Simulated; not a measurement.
# Er4Cl: a trial structure relaxed, part 2 of 3

The task: take a trial cell of Er4Cl to zero force and stress.

DFT PBE, scalar-relativistic, plane waves, PAW; 4f electrons in the core of a trivalent norm-conserving potential.

### 3 A loose first relaxation

Input file input.yaml:

```yaml
crystal:
  lattice:
    - [5.21271804, 0.0, 0.0]
    - [0.0, 5.21271804, 0.0]
    - [0.0, 0.0, 5.21271804]
  atoms:
    - { symbol: Er, position: [0.5, 0.0, 0.0] }
    - { symbol: Er, position: [0.0, 0.5, 0.0] }
    - { symbol: Er, position: [0.0, 0.0, 0.5] }
    - { symbol: Er, position: [0.0, 0.0, 0.0] }
    - { symbol: Cl, position: [0.5, 0.5, 0.5] }
basis:
  ecutwfc: 770
kpoints:
  mp_grid: { grid: [4, 4, 4] }
hamiltonian:
  xc: pbe
  pseudopotentials:
    kind: paw
    paw: { Er: "pseudopotentials/pbe/nc/lanthanide_3plus/Er.nc.paw" }
scf:
  occupations: { method: gaussian, width: 0.1 }
  lower_state_search: "off"
output:
  forces: true
  stress: true
  eigenvalues: true
relax:
  adjacent_minimum: "off"
  f_tol: 0.04
  max_steps: 70
  cell: { stress_tol: 0.4 }
```

Command:

```
dft run input.yaml --threads 1 --pin off --max-ram 2560MiB --backend cpu --events-out ev --progress --plain --runs-dir out
```

The log of the run:

```text
Warning: RAYON_NUM_THREADS=1 ignored (pool sized by the plan → 1); use --threads N
Er: read from a norm-conserving record beside PAW files; such a site has no one-centre terms, and under a hybrid no exact exchange with its core (scaled_semilocal), whatever hamiltonian.pseudopotentials.frozen_core_exchange says
Engine: dft, aarch64-unknown-linux-gnu
Pseudopotentials: kind: paw
Pseudopotential: Er, nc, valence charge 11, recommended cutoff 761.918815 eV (normal), <dir>
Pseudopotential: Cl, paw, valence charge 7, recommended cutoff 420 eV (normal), Cl.paw
Functional definition: PBE
  parameter kappa = 0.804
  parameter beta = 0.06672455060314922
  exchange = pbe_x(kappa = kappa, mu = beta*pi^2/3)
  correlation = pbe_c(beta = beta)
Crystal: 5 atoms, lattice volume = 141.642 Å³
Basis set: ecut = 770 eV, 6931 PW (Γ), exchange–correlation on 96×96×96 points (8 copies of the dense FFT grid, shifted against one another)
Bands: 31, of which v1, the nominal top of the filled ones, is band 26 counted from 1 (25 counted from 0)
Symmetry: 48 space group operations
Space group: Pm-3m (ITA 221), of the structure as read, at distance tolerance 5.2e-5 Å
k-points: 10 of 64
Non-local potential: Er, projectors of the file, l = 0: 2, l = 1: 2, l = 2: 2, l = 3: 1
Non-local potential: Cl, projectors of the file, l = 0: 2, l = 1: 2, l = 2: 2
PAW form: soft (Blöchl's): semilocal exchange-correlation on the pseudo side does not see the compensation charge
PAW one-centre angular grid: Cl, 110 points (default); XC on 64 Gauss nodes
Initial density: superposition of atomic densities (chi_scale 0.1, normalization cell, long waves kept (reshape's long-wave potential 0.03 eV rms))
Initial wavefunctions: pseudopotential atomic-orbital guess
Functional: x = pbe(κ = 0.804, μ = 0.2195149727645171), c = pbe(β = 0.06672455060314922)
SCF iter   1: F=—  HF=-6014.428674 eV  |F-HF|=—  |Δ(HF+E_count)|=         —  Δρ=1.90e-1  dr2=2.22e2  ethr=3.10e-3  ⟨swp⟩=6.7  Hψ=1446  notcnv=0
preconditioner: auto → Kerker (q_TF=auto, 2.301 Å⁻¹)  [metal: Δε(μ)=0.033 eV  Ē_g=4.294 eV  σ=0.100 eV  W_gap=0.18  n_scr=26 (ndim 8)  ℏωp=13.6 eV  f_vac=0.000  D(μ)=3.78/eV (n_scr^D=26)]
SCF iter   2: F=—  HF=-5990.618203 eV  |F-HF|=—  |Δ(HF+E_count)|=    2.38e1  Δρ=4.81e-2  dr2=8.34e0  ethr=3.10e-3  ⟨swp⟩=6.0  Hψ=1112  notcnv=0  defer=4
SCF iter   3: F=—  HF=-5989.026887 eV  |F-HF|=—  |Δ(HF+E_count)|=    1.59e0  Δρ=2.43e-2  dr2=2.54e0  ethr=3.10e-3  ⟨swp⟩=3.3  Hψ=565  notcnv=0  defer=10
SCF iter   4: F=—  HF=-5988.442064 eV  |F-HF|=—  |Δ(HF+E_count)|=   5.85e-1  Δρ=8.46e-3  dr2=3.12e-1  ethr=3.10e-3  ⟨swp⟩=3.3  Hψ=498  notcnv=0  defer=9
SCF iter   5: F=—  HF=-5988.384678 eV  |F-HF|=—  |Δ(HF+E_count)|=   5.74e-2  Δρ=2.31e-3  dr2=1.31e-2  ethr=6.11e-4  ⟨swp⟩=3.6  Hψ=531  notcnv=0  defer=10
SCF iter   6: F=—  HF=-5988.386209 eV  |F-HF|=—  |Δ(HF+E_count)|=   1.53e-3  Δρ=4.96e-4  dr2=4.52e-4  ethr=2.56e-5  ⟨swp⟩=2.4  Hψ=429  notcnv=0  defer=7
SCF iter   7: F=—  HF=-5988.386386 eV  |F-HF|=—  |Δ(HF+E_count)|=   1.77e-4  Δρ=8.69e-5  dr2=7.60e-6  ethr=8.86e-7  ⟨swp⟩=2.0  Hψ=461  notcnv=0  defer=7
SCF iter   8: F=—  HF=-5988.386614 eV  |F-HF|=—  |Δ(HF+E_count)|=   2.27e-4  Δρ=1.54e-5  dr2=6.65e-7  ethr=1.49e-8  ⟨swp⟩=2.5  Hψ=562  notcnv=0  defer=7
SCF iter   9: F=-5988.386614 eV  HF=-5988.386614 eV  |F-HF|=5.12e-8  |Δ(HF+E_count)|=   2.52e-7  Δρ=3.84e-6  dr2=6.34e-8  ethr=1.96e-10  ⟨swp⟩=13.8  Hψ=1920  notcnv=0
SCF 1 converged in 9 iterations: F = -5988.386614 eV  dr2 = 6.34e-8
relax step   1: F+E_penalty+E_count = -5988.38661411 eV  Δ(F+E_penalty+E_count) = +0.000e0 eV  max|allowed force component| = 9.582e-29 eV/Å  Δτ_max = 0.0000 Å  P = +9.552 GPa  Ω = 141.642 Å³  (9 SCF iters, dr2 threshold 1.00e-7 eV, accepted)
Crystal: 5 atoms, lattice volume = 163.384 Å³
Basis set: ecut = 770 eV, 7881 PW (Γ), exchange–correlation on 96×96×96 points (8 copies of the dense FFT grid, shifted against one another)
Initial density: handed on by an earlier stage of this run
Initial wavefunctions: those handed on with the density
SCF iter   1: F=—  HF=-5990.065350 eV  |F-HF|=—  |Δ(HF+E_count)|=         —  Δρ=2.18e-2  dr2=3.87e0  ethr=3.10e-3  ⟨swp⟩=10.7  Hψ=1614  notcnv=0
preconditioner: auto → Kerker (q_TF=auto, 2.247 Å⁻¹)  [metal: Δε(μ)=0.050 eV  Ē_g=3.422 eV  σ=0.100 eV  W_gap=0.27  n_scr=26 (ndim 8)  ℏωp=12.0 eV  f_vac=0.000  D(μ)=2.48/eV (n_scr^D=18)]
SCF iter   2: F=—  HF=-5989.474669 eV  |F-HF|=—  |Δ(HF+E_count)|=   5.91e-1  Δρ=1.04e-2  dr2=1.07e0  ethr=3.10e-3  ⟨swp⟩=2.8  Hψ=467  notcnv=0  defer=7
preconditioner: auto → Resta (q_TF=auto, 2.247 Å⁻¹)  ε∞=14.7  [insulator: Δε(μ)=0.109 eV  Ē_g=3.235 eV  σ=0.100 eV  W_gap=0.53  n_scr=26 (ndim 8)  ℏωp=12.0 eV  f_vac=0.000  D(μ)=2.74/eV (n_scr^D=18)  ε∞_Penn≈14.7]
SCF iter   3: F=—  HF=-5989.260145 eV  |F-HF|=—  |Δ(HF+E_count)|=   2.15e-1  Δρ=3.92e-3  dr2=5.17e-2  ethr=2.09e-3  ⟨swp⟩=3.1  Hψ=448  notcnv=0  defer=8
SCF iter   4: F=—  HF=-5989.249735 eV  |F-HF|=—  |Δ(HF+E_count)|=   1.04e-2  Δρ=1.38e-3  dr2=1.24e-2  ethr=1.01e-4  ⟨swp⟩=2.3  Hψ=483  notcnv=0  defer=7
SCF iter   5: F=—  HF=-5989.248038 eV  |F-HF|=—  |Δ(HF+E_count)|=   1.70e-3  Δρ=4.40e-4  dr2=4.20e-4  ethr=2.42e-5  ⟨swp⟩=2.0  Hψ=379  notcnv=0  defer=7
SCF iter   6: F=—  HF=-5989.248494 eV  |F-HF|=—  |Δ(HF+E_count)|=   4.56e-4  Δρ=1.75e-4  dr2=1.65e-4  ethr=8.23e-7  ⟨swp⟩=2.8  Hψ=486  notcnv=0  defer=7
SCF iter   7: F=—  HF=-5989.248469 eV  |F-HF|=—  |Δ(HF+E_count)|=   2.55e-5  Δρ=4.66e-5  dr2=1.16e-5  ethr=3.24e-7  ⟨swp⟩=1.9  Hψ=346  notcnv=0  defer=7
SCF iter   8: F=-5989.248468 eV  HF=-5989.248468 eV  |F-HF|=9.40e-8  |Δ(HF+E_count)|=   7.16e-7  Δρ=6.22e-6  dr2=1.74e-7  ethr=9.80e-10  ⟨swp⟩=10.6  Hψ=1711  notcnv=0
SCF 2 converged in 8 iterations: F = -5989.248468 eV  dr2 = 1.74e-7
relax step   2: F+E_penalty+E_count = -5989.24846776 eV  Δ(F+E_penalty+E_count) = -8.619e-1 eV  max|allowed force component| = 1.331e-29 eV/Å  Δτ_max = 0.0000 Å  P = +3.692 GPa  Ω = 163.384 Å³  energy of the carried Pulay correction = -9.535e-4 eV  (8 SCF iters, dr2 threshold 5.00e-7 eV, accepted)
Crystal: 5 atoms, lattice volume = 180.816 Å³
Basis set: ecut = 770 eV, 8733 PW (Γ), exchange–correlation on 96×96×96 points (8 copies of the dense FFT grid, shifted against one another)
SCF iter   1: F=—  HF=-5989.811241 eV  |F-HF|=—  |Δ(HF+E_count)|=         —  Δρ=1.33e-2  dr2=1.63e0  ethr=3.10e-3  ⟨swp⟩=10.3  Hψ=1636  notcnv=0
preconditioner: auto → Resta (q_TF=auto, 2.209 Å⁻¹)  ε∞=14.7  [insulator: Δε(μ)=0.184 eV  Ē_g=3.078 eV  σ=0.100 eV  W_gap=0.79  n_scr=26 (ndim 8)  ℏωp=11.4 eV  f_vac=0.000  D(μ)=1.13/eV (n_scr^D=0)  ε∞_Penn≈14.7]
SCF iter   2: F=—  HF=-5989.525514 eV  |F-HF|=—  |Δ(HF+E_count)|=   2.86e-1  Δρ=5.32e-3  dr2=3.18e-1  ethr=3.10e-3  ⟨swp⟩=2.7  Hψ=427  notcnv=0  defer=2
SCF iter   3: F=—  HF=-5989.471910 eV  |F-HF|=—  |Δ(HF+E_count)|=   5.36e-2  Δρ=2.43e-3  dr2=2.23e-2  ethr=6.24e-4  ⟨swp⟩=2.8  Hψ=436  notcnv=0  defer=6
SCF iter   4: F=—  HF=-5989.467468 eV  |F-HF|=—  |Δ(HF+E_count)|=   4.44e-3  Δρ=1.01e-3  dr2=8.01e-3  ethr=4.36e-5  ⟨swp⟩=2.1  Hψ=457  notcnv=0  defer=5
SCF iter   5: F=—  HF=-5989.466233 eV  |F-HF|=—  |Δ(HF+E_count)|=   1.24e-3  Δρ=3.94e-4  dr2=7.36e-4  ethr=1.57e-5  ⟨swp⟩=2.0  Hψ=389  notcnv=0  defer=5
SCF iter   6: F=—  HF=-5989.466240 eV  |F-HF|=—  |Δ(HF+E_count)|=   7.32e-6  Δρ=1.41e-4  dr2=1.10e-4  ethr=1.44e-6  ⟨swp⟩=2.8  Hψ=463  notcnv=0  defer=5
SCF iter   7: F=—  HF=-5989.466450 eV  |F-HF|=—  |Δ(HF+E_count)|=   2.10e-4  Δρ=3.03e-5  dr2=5.37e-6  ethr=2.16e-7  ⟨swp⟩=1.9  Hψ=348  notcnv=0  defer=5
SCF iter   8: F=-5989.466450 eV  HF=-5989.466450 eV  |F-HF|=4.46e-8  |Δ(HF+E_count)|=   1.65e-7  Δρ=4.37e-6  dr2=9.96e-8  ethr=9.80e-10  ⟨swp⟩=9.9  Hψ=1744  notcnv=0
SCF 3 converged in 8 iterations: F = -5989.466450 eV  dr2 = 9.96e-8
relax step   3: F+E_penalty+E_count = -5989.46645000 eV  Δ(F+E_penalty+E_count) = -2.180e-1 eV  max|allowed force component| = 3.482e-29 eV/Å  Δτ_max = 0.0000 Å  P = +0.518 GPa  Ω = 180.816 Å³  energy of the carried Pulay correction = -1.626e-3 eV  (8 SCF iters, dr2 threshold 5.00e-7 eV, accepted)
Crystal: 5 atoms, lattice volume = 184.019 Å³
Basis set: ecut = 770 eV, 8925 PW (Γ), exchange–correlation on 96×96×96 points (8 copies of the dense FFT grid, shifted against one another)
iter 1 solved again at ethr=8.82e-5 eV; its pass at ethr=3.10e-3 eV (dr2=4.50e-2 eV) is discarded
SCF iter   1: F=—  HF=-5989.481179 eV  |F-HF|=—  |Δ(HF+E_count)|=         —  Δρ=2.24e-3  dr2=4.53e-2  ethr=8.82e-5  ⟨swp⟩=2.2  Hψ=1795  notcnv=0
preconditioner: auto → Kerker (q_TF=auto, 2.203 Å⁻¹)  [metal: Δε(μ)=0.030 eV  Ē_g=2.835 eV  σ=0.100 eV  W_gap=0.17  n_scr=26 (ndim 8)  ℏωp=11.3 eV  f_vac=0.000  D(μ)=1.71/eV (n_scr^D=6)]
SCF iter   2: F=—  HF=-5989.474429 eV  |F-HF|=—  |Δ(HF+E_count)|=   6.75e-3  Δρ=9.93e-4  dr2=1.16e-2  ethr=8.82e-5  ⟨swp⟩=1.1  Hψ=315  notcnv=0
SCF iter   3: F=—  HF=-5989.472327 eV  |F-HF|=—  |Δ(HF+E_count)|=   2.10e-3  Δρ=3.70e-4  dr2=8.45e-4  ethr=2.27e-5  ⟨swp⟩=2.0  Hψ=354  notcnv=0
SCF iter   4: F=—  HF=-5989.472145 eV  |F-HF|=—  |Δ(HF+E_count)|=   1.82e-4  Δρ=1.95e-4  dr2=2.10e-4  ethr=1.66e-6  ⟨swp⟩=2.0  Hψ=398  notcnv=0
SCF iter   5: F=—  HF=-5989.472341 eV  |F-HF|=—  |Δ(HF+E_count)|=   1.96e-4  Δρ=6.08e-5  dr2=1.13e-5  ethr=4.12e-7  ⟨swp⟩=2.0  Hψ=403  notcnv=0
SCF iter   6: F=—  HF=-5989.472344 eV  |F-HF|=—  |Δ(HF+E_count)|=   3.00e-6  Δρ=1.92e-5  dr2=1.68e-6  ethr=2.21e-8  ⟨swp⟩=2.6  Hψ=473  notcnv=0
SCF iter   7: F=-5989.472344 eV  HF=-5989.472344 eV  |F-HF|=2.61e-9  |Δ(HF+E_count)|=   2.74e-8  Δρ=3.29e-6  dr2=4.38e-8  ethr=9.80e-10  ⟨swp⟩=9.4  Hψ=1500  notcnv=0
SCF 4 converged in 7 iterations: F = -5989.472344 eV  dr2 = 4.38e-8
relax step   4: F+E_penalty+E_count = -5989.47234409 eV  Δ(F+E_penalty+E_count) = -5.894e-3 eV  max|allowed force component| = 5.154e-30 eV/Å  Δτ_max = 0.0000 Å  P = +0.089 GPa  Ω = 184.019 Å³  energy of the carried Pulay correction = -1.742e-3 eV  (7 SCF iters, dr2 threshold 5.00e-7 eV, accepted)
Basis set: ecut = 770 eV, 8925 PW (Γ), exchange–correlation on 108×108×108 points (8 copies of the dense FFT grid, shifted against one another)
Initial wavefunctions: pseudopotential atomic-orbital guess (no wavefunctions were taken with the density)
iter 1 solved again at ethr=5.89e-7 eV; its pass at ethr=3.10e-3 eV (dr2=3.00e-4 eV) is discarded
SCF iter   1: F=—  HF=-5989.498036 eV  |F-HF|=—  |Δ(HF+E_count)|=         —  Δρ=5.61e-4  dr2=3.60e-5  ethr=5.89e-7  ⟨swp⟩=4.0  Hψ=2463  notcnv=0
preconditioner: auto → Kerker (q_TF=auto, 2.203 Å⁻¹)  [metal: Δε(μ)=0.104 eV  Ē_g=2.797 eV  σ=0.100 eV  W_gap=0.46  n_scr=26 (ndim 8)  ℏωp=11.3 eV  f_vac=0.000  D(μ)=1.82/eV (n_scr^D=6)]
SCF iter   2: F=—  HF=-5989.498144 eV  |F-HF|=—  |Δ(HF+E_count)|=   1.07e-4  Δρ=2.91e-4  dr2=9.51e-6  ethr=7.05e-8  ⟨swp⟩=2.0  Hψ=537  notcnv=0
SCF iter   3: F=—  HF=-5989.498191 eV  |F-HF|=—  |Δ(HF+E_count)|=   4.74e-5  Δρ=4.79e-6  dr2=1.37e-8  ethr=1.86e-8  ⟨swp⟩=2.0  Hψ=537  notcnv=0
SCF iter   4: F=—  HF=-5989.498398 eV  |F-HF|=—  |Δ(HF+E_count)|=   2.07e-4  Δρ=7.27e-7  dr2=2.20e-9  ethr=6.27e-12  ⟨swp⟩=8.2  Hψ=1561  notcnv=0
SCF iter   5: F=-5989.498398 eV  HF=-5989.498398 eV  |F-HF|=8.82e-11  |Δ(HF+E_count)|=  9.09e-11  Δρ=2.93e-7  dr2=3.92e-10  ethr=4.31e-12  ⟨swp⟩=3.1  Hψ=1074  notcnv=0
SCF 5 converged in 5 iterations: F = -5989.498398 eV  dr2 = 3.92e-10
relax step   5: F+E_penalty+E_count = -5989.49839757 eV  Δ(F+E_penalty+E_count) = -2.605e-2 eV  max|allowed force component| = 3.852e-30 eV/Å  Δτ_max = 0.0000 Å  P = +0.361 GPa  Ω = 184.019 Å³  stress off target by 3.61e-1 GPa  SCF on the basis re-selected at this cell (its energy is not comparable with the rows above)  (5 SCF iters)
basis re-selected at this cell: Δ(F+E_penalty+E_count) = -2.605e-2 eV, ΔP = +0.272 GPa vs the last step (what re-selecting the basis moved, of the pressure what is left beyond the Pulay correction that the steps carried, after the strain that the cell walked since its last selection, with what the two solves' SCF thresholds leave and, on support functions, any second-order correction that the steps lacked; it is no measure of the basis error at this ecutwfc). The dense FFT grid was sized anew with the basis: this SCF ran on 54×54×54 points, the steps before it on 48×48×48, so part of this shift can come from that change (see relax.cell in the input reference). This SCF's stress stands 3.61e-1 GPa from its target on what of the cell is left free (relax.cell.stress_tol is 4.00e-1 GPa) and its largest allowed force component is 3.85e-30 eV/Å (relax.f_tol is 4.00e-2 eV/Å): within both
SCF converged after 5 iterations
Free energy (F): -5989.498398 eV
Harris-Foulkes:  -5989.498398 eV  (|F-HF|=8.82e-11)
Internal energy: -5989.489270 eV  (E = F + TS)
E sigma→0 (E₀):  -5989.493834 eV
Entropy (-TS):   -0.009127 eV (-1.825 meV/atom)
Fermi energy:    6.592443 eV
--- Per-component energies (eV) ---
  E_band       = -732.045601
  E_kinetic    = 1376.086643
  E_local      = -3469.391046  (includes V_loc(G=0)·N_el)
  E_nonlocal   = 5.558331
  E_hartree    = 1150.553365
  E_xc         = -1358.563748
  E_vxc        = -948.845800  (∫ρ·V_xc dr)
  E_paw        = -659.009265  (= ΣΔE_a)
  E_vpaw       = 3.440180  (= ΣTr[D̂ρ^β])
  E_aug_tail   = 0.000006  (compensation charges beyond the density's cutoff)
  E_ewald      = -3034.723556
  E_smearing   = -0.009127  (= −TS)
  E_closure    = 0.000000  (closes the sum)
  Σ components = -5989.498398   (vs F -5989.498398, Δ=0.00e0)
--- Forces (eV/Å), atoms counted from 1 ---
  atom   1  Er    -0.00000000     0.00000000     0.00000000
  atom   2  Er     0.00000000    -0.00000000     0.00000000
  atom   3  Er     0.00000000     0.00000000    -0.00000000
  atom   4  Er    -0.00000000    -0.00000000     0.00000000
  atom   5  Cl    -0.00000000    -0.00000000    -0.00000000
  max |Σ_I F_I| component: 3.25e-30 eV/Å
--- Stress (GPa, compression-positive) ---
        0.360901       0.000000       0.000000
        0.000000       0.360901       0.000000
        0.000000       0.000000       0.360901
  P = ⅓ Tr σ = 0.3609 GPa (3.609 kbar)
--- Band table (eV; the first three rows and the last of 10) ---
  k-point 0: bands = ["-45.0587", "-45.0431", "-45.0431", "-42.8806", "-19.1869", "-19.1869", "-19.1869", "-18.8438", "-18.8438", "-18.8438", "-18.8312", "-18.8312", "-18.8312", "-16.5613", "-16.5613", "-16.5613", "-8.0871", "2.6344", "3.5094", "3.5094", "3.5094", "5.2601", "5.2601", "5.2601", "5.6623", "5.6623", "6.5422", "7.0445", "7.0445", "9.1162", "9.1162"]
  k-point 1: bands = ["-45.0564", "-45.0441", "-45.0431", "-42.8829", "-19.1793", "-19.1793", "-19.0402", "-18.8466", "-18.8466", "-18.8442", "-18.8350", "-18.8350", "-18.8306", "-16.7712", "-16.5643", "-16.5643", "-8.0838", "2.6586", "3.4744", "3.4744", "3.7332", "5.3144", "5.6213", "5.6213", "5.7349", "5.8459", "6.8576", "7.1872", "7.4341", "8.3549", "8.3549"]
  k-point 2: bands = ["-45.0536", "-45.0455", "-45.0431", "-42.8851", "-19.1714", "-19.1714", "-18.8726", "-18.8515", "-18.8515", "-18.8445", "-18.8371", "-18.8371", "-18.8200", "-17.0109", "-16.5673", "-16.5673", "-8.0804", "2.5954", "3.4435", "3.4435", "4.2787", "5.3088", "5.3727", "6.0409", "6.2066", "6.2066", "7.3361", "7.4968", "7.4968", "7.5250", "7.8256"]
  k-point 9: bands = ["-45.0454", "-45.0454", "-45.0454", "-42.8942", "-18.8923", "-18.8923", "-18.8923", "-18.8748", "-18.8116", "-18.8116", "-18.8116", "-18.7921", "-18.7921", "-17.0319", "-17.0319", "-17.0319", "-8.0765", "3.3244", "3.3244", "3.3244", "5.4067", "5.4067", "5.4067", "6.5784", "7.2252", "7.5358", "7.5358", "7.5358", "7.9887", "7.9887", "7.9887"]
--- Relaxed structure (4 steps of the walk, 4 accepted, 1 SCFs on fresh bases) ---
  F+E_penalty+E_count = -5989.49839757 eV   max|allowed force component| = 3.852e-30 eV/Å   (the final SCF, on the basis selected at the relaxed cell)
  cell:  # Å, volume = 184.0188 Å³
    - [5.687927626369897, 2.311115933264683e-33, -3.851859888774472e-33]
    - [2.5679065925163142e-33, 5.687927626369897, 3.209883240645393e-35]
    - [-4.622231866529366e-33, 3.209883240645393e-35, 5.687927626369897]
  atoms:
    - { symbol: Er, position: [0.5, 9.359843537176052e-34, 1.379345363373484e-34] }
    - { symbol: Er, position: [-1.1970747260702654e-33, 0.5, 3.940986752494549e-35] }
    - { symbol: Er, position: [-1.2955993948826765e-33, 2.4631167203032414e-35, 0.5] }
    - { symbol: Er, position: [2.7931743608315353e-33, -1.1084025241390774e-33, 1.379345363373092e-34] }
    - { symbol: Cl, position: [0.5, 0.5, 0.5] }
```

Run time: 42 s. Hardware: 1 thread of Arm Neoverse V1, shared host; peak memory 0.51 GiB.

Relaxation path:

| step | energy from step 1 (eV/cell) | largest force component (eV/Å) | pressure (GPa) | volume (Å³) |
| --- | --- | --- | --- | --- |
| 1 | 0.0000 | 0.0000 | 9.55 | 141.64 |
| 2 | -0.8619 | 0.0000 | 3.69 | 163.38 |
| 3 | -1.0798 | 0.0000 | 0.52 | 180.82 |
| 4 | -1.0857 | 0.0000 | 0.09 | 184.02 |
| 5 | -1.1118 | 0.0000 | 0.36 | 184.02 |

Step 1 is the start. Step 5 repeats the geometry before it on a plane-wave basis chosen anew for that cell, so its energy need not be comparable with the rows above.

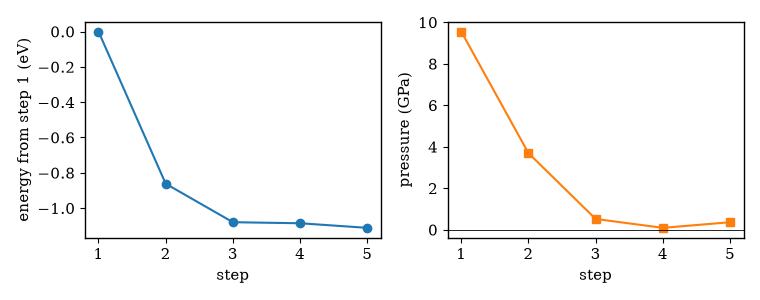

Energy and pressure along the relaxation.

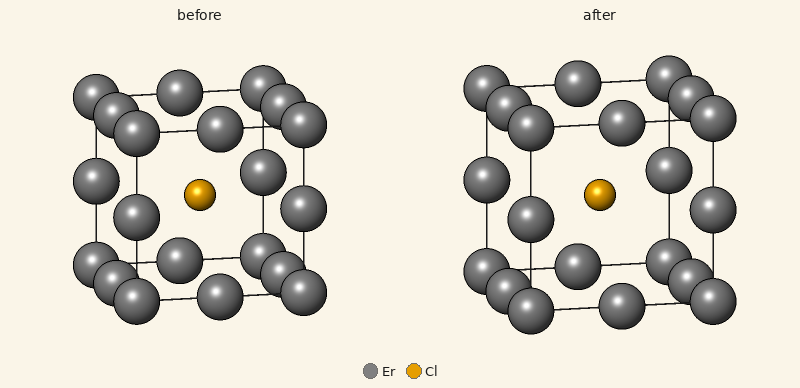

The structure before (left) and after (right) the relaxation, drawn at the same scale.

|  | before | after | change |
| --- | --- | --- | --- |
| a (Å) | 5.213 | 5.688 | +9.1 % |
| b (Å) | 5.213 | 5.688 | +9.1 % |
| c (Å) | 5.213 | 5.688 | +9.1 % |
| volume (Å³/atom) | 28.33 | 36.80 | +29.9 % |
| shortest distance (Å) | 2.606 | 2.844 | +9.1 % |
| space group (0.01 Å) | Pm-3m | Pm-3m | same |

Forces and stress were held to the start's 48 operations: a distortion of lower symmetry was not tested.

(Continued in part 3 of 3.)
